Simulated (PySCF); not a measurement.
## Run report: C6H11NOSi, NMR shielding calculation

The run: NMR shielding calculation of C6H11NOSi, SMILES CC(C)c1ncoc1[SiH3]. Method and program: GIAO B97-2/pcSseg-1 NMR shielding, non-relativistic, IEF-PCM acetone (PySCF 2.14.0).

The geometry comes from this level: GFN2-xTB. Figures and captions count atoms from 1; the log counts them from 0 in places.

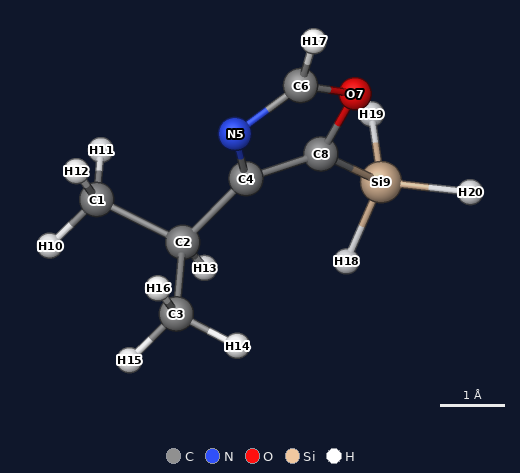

*The structure as given in the input (ball-and-stick view, seen at a tilt; atoms are numbered from 1 in the order of the input).*

Bond lengths as drawn: C–C 1.37 to 1.53 Å, C–H 1.07 to 1.10 Å, C–N 1.29 to 1.37 Å, C–O 1.33 to 1.37 Å, C–Si 1.87 Å and H–Si 1.46 Å.

Key numbers:

```json
{"quantity": "outcome", "value": "converged"}
{"quantity": "total energy", "value": "−654.551178 hartree"}
{"quantity": "HOMO", "value": "−6.77 eV"}
{"quantity": "LUMO", "value": "−0.43 eV"}
{"quantity": "dipole moment", "value": "1.39 D"}
{"quantity": "isotropic shielding, C", "value": "22.2 to 161.9 ppm"}
{"quantity": "isotropic shielding, N", "value": "−13.7 ppm"}
{"quantity": "isotropic shielding, O", "value": "7.1 ppm"}
{"quantity": "isotropic shielding, Si", "value": "443.5 ppm"}
{"quantity": "isotropic shielding, H", "value": "23.6 to 30.6 ppm"}
{"quantity": "hardware", "value": "1 CPU thread, shared host"}
{"quantity": "wall time", "value": "36 s"}
{"quantity": "peak memory", "value": "1.2 GiB"}
```

Input file:
```
{"job": {"xc": "B97-2", "basis": "pcSseg-1", "solvent": "acetone", "kind": "nmr", "pop": false}, "charge": 0, "multiplicity": 1}
C     -1.907189    -0.659806    -0.984017
C     -0.885160    -0.614932     0.152971
C     -1.586032    -0.437776     1.501169
C      0.063529     0.513534    -0.069778
N     -0.369102     1.809452    -0.162650
C      0.699385     2.506971    -0.352699
O      1.821709     1.790319    -0.395246
C      1.427673     0.493883    -0.211992
Si     2.761764    -0.815324    -0.218899
H     -2.618361    -1.466216    -0.821267
H     -1.409443    -0.821420    -1.937780
H     -2.445177     0.283531    -1.028502
H     -0.309221    -1.546349     0.161252
H     -0.859948    -0.441929     2.311403
H     -2.296760    -1.244173     1.666190
H     -2.117162     0.510456     1.515136
H      0.749939     3.570932    -0.472933
H      2.192692    -2.039828     0.342552
H      3.204952    -1.041881    -1.596334
H      3.876762    -0.338765     0.598388
```

The first line tells a small driver script what to run in PySCF; the rest is the geometry in Å.

Launched with:
```bash
OMP_NUM_THREADS=1 python <driver script> task.json out
```

What the program printed:
```
coarse grid: 17112 points
cycle   1  E = -654.4322039918  dE =  1.288e+00  |g| = 5.460e-01  |ddm| = 4.074e+00
cycle   2  E = -654.3918579556  dE =  4.035e-02  |g| = 7.227e-01  |ddm| = 9.614e-01
cycle   3  E = -654.4981060671  dE = -1.062e-01  |g| = 7.602e-02  |ddm| = 5.061e-01
cycle   4  E = -654.4991059399  dE = -9.999e-04  |g| = 3.116e-02  |ddm| = 6.783e-02
cycle   5  E = -654.4993147589  dE = -2.088e-04  |g| = 6.881e-03  |ddm| = 2.751e-02
cycle   6  E = -654.4993220028  dE = -7.244e-06  |g| = 4.201e-03  |ddm| = 9.692e-03
cycle   7  E = -654.4993260281  dE = -4.025e-06  |g| = 7.553e-04  |ddm| = 3.693e-03
final grid: 160472 points
cycle   8  E = -654.5511743920  dE = -8.578e-05  |g| = 4.909e-03  |ddm| = 4.780e-02
cycle   9  E = -654.5511708239  dE =  3.568e-06  |g| = 6.406e-03  |ddm| = 6.851e-03
cycle  10  E = -654.5511777904  dE = -6.966e-06  |g| = 1.291e-03  |ddm| = 4.332e-03
cycle  11  E = -654.5511780455  dE = -2.551e-07  |g| = 5.217e-04  |ddm| = 1.208e-03
cycle  12  E = -654.5511781078  dE = -6.235e-08  |g| = 9.416e-05  |ddm| = 4.678e-04
cycle  13  E = -654.5511781093  dE = -1.517e-09  |g| = 4.619e-05  |ddm| = 1.045e-04
cycle  14  E = -654.5511781098  dE = -5.073e-10  |g| = 4.345e-06  |ddm| = 4.094e-05
```

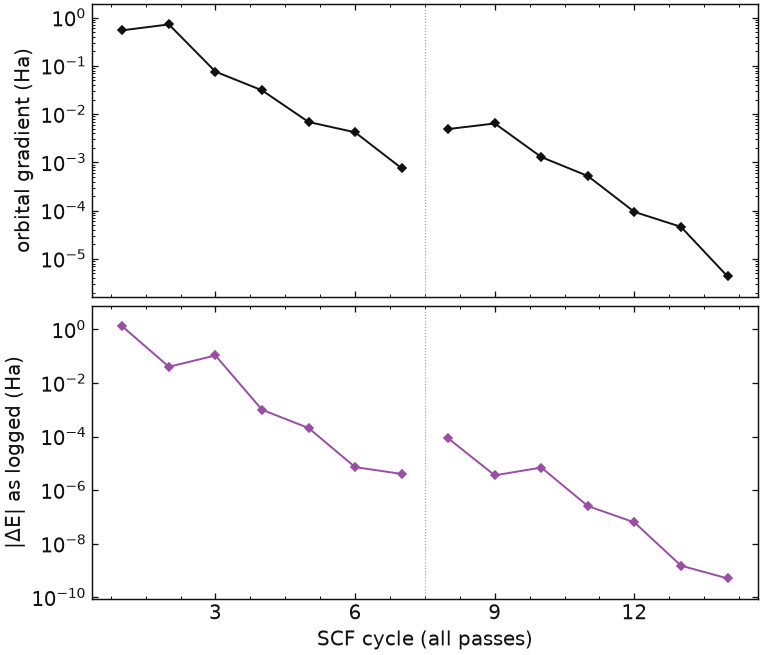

*Convergence of the self-consistent field: orbital gradient and size of the energy change against the SCF cycle. The dotted line marks the change from a coarse to the final integration grid.*

The first 7 cycles use a coarse grid, the final grid takes over at cycle 8, and the field converges after 14 cycles in all.

```
converged SCF energy = -654.5511781098

GIAO shielding tensors (ppm)
atom      isotropic    diamagn.    paramagn.     s11        s22        s33       span
  0 C      161.900     247.957     -86.057    147.809    153.847    184.044     36.235
  1 C      155.502     241.960     -86.458    145.948    159.051    161.507     15.559
  2 C      161.422     247.954     -86.533    146.836    153.366    184.063     37.228
  3 C       22.188     260.418    -238.230    -67.840     21.076    113.328    181.168
  4 N      -13.746     331.984    -345.730   -188.203    -91.504    238.470    426.673
  5 C       26.029     255.683    -229.654    -44.804     34.449     88.443    133.247
  6 O        7.083     402.672    -395.589   -139.343    -46.415    207.008    346.351
  7 C       45.668     262.060    -216.392    -22.033     47.754    111.284    133.318
  8 Si     443.541     881.774    -438.233    432.015    436.434    462.175     30.160
  9 H       30.457      30.025       0.432     26.477     27.638     37.255     10.778
 10 H       30.606      31.128      -0.523     26.224     28.789     36.804     10.580
 11 H       30.153      31.179      -1.027     25.773     29.599     35.086      9.314
 12 H       28.658      33.933      -5.275     24.195     27.275     34.504     10.309
 13 H       30.606      31.151      -0.546     26.171     28.954     36.693     10.522
 14 H       30.473      30.048       0.425     26.515     27.597     37.306     10.791
 15 H       30.219      31.171      -0.953     25.940     29.622     35.094      9.154
 16 H       23.615      29.255      -5.640     19.672     24.654     26.518      6.846
 17 H       27.334      30.685      -3.350     23.121     27.803     31.079      7.957
 18 H       27.403      29.382      -1.979     24.284     25.046     32.879      8.595
 19 H       27.395      29.115      -1.720     23.817     25.656     32.712      8.894
```

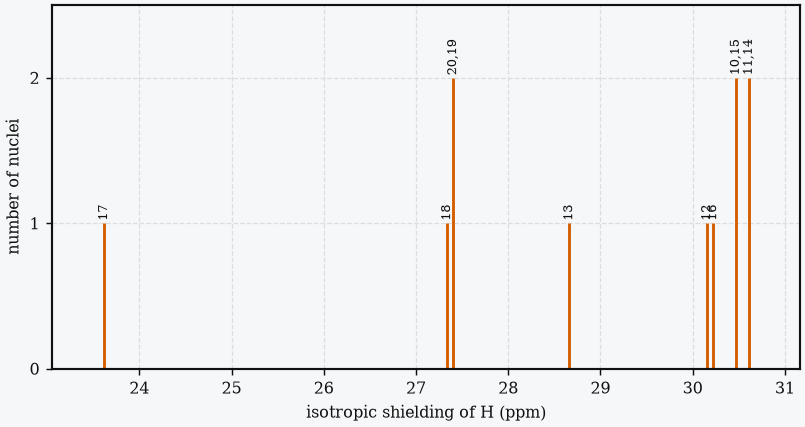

*Isotropic shieldings of the hydrogen nuclei in this fixed geometry, labelled by atom number; shielding grows to the right, so chemical shift grows to the left.*

The least shielded is H17 (23.6 ppm), the most shielded H14 (30.6 ppm).

Hardware used: one thread of Arm Neoverse V2. The machine was shared with other jobs.
